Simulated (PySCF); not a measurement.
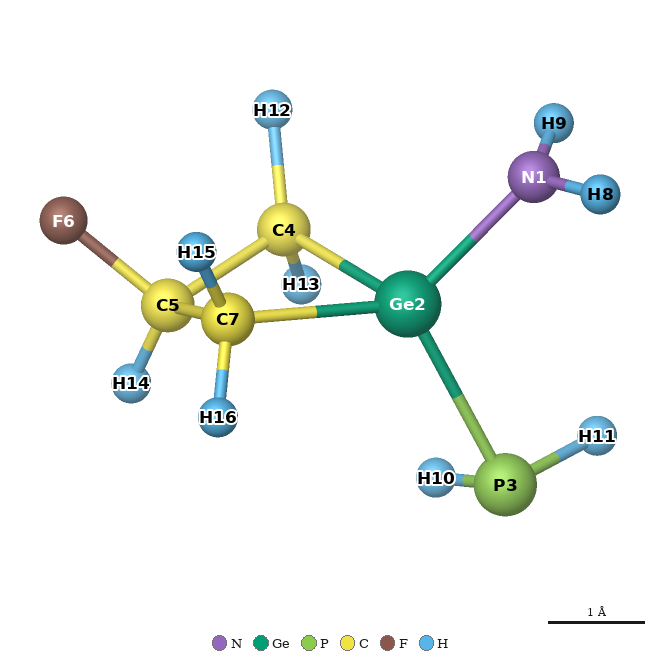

Numbered structure. Geometry: a frame of a GFN2-xTB molecular-dynamics simulation, not a minimum.

Give the bond lengths.

```csv
bond,length (Å)
N1–Ge2,1.920
N1–H8,1.015
N1–H9,0.950
Ge2–P3,2.236
Ge2–C4,2.089
Ge2–C7,2.017
P3–H10,1.348
P3–H11,1.382
C4–C5,1.649
C4–H12,1.289
C4–H13,1.183
C5–F6,1.411
C5–C7,1.508
C5–H14,1.080
C7–H15,1.114
C7–H16,1.103
```

The PBE0/pcSseg-1 NMR shielding run behind this (16 atoms in its input) needed 75 s on one thread (processor not recorded).
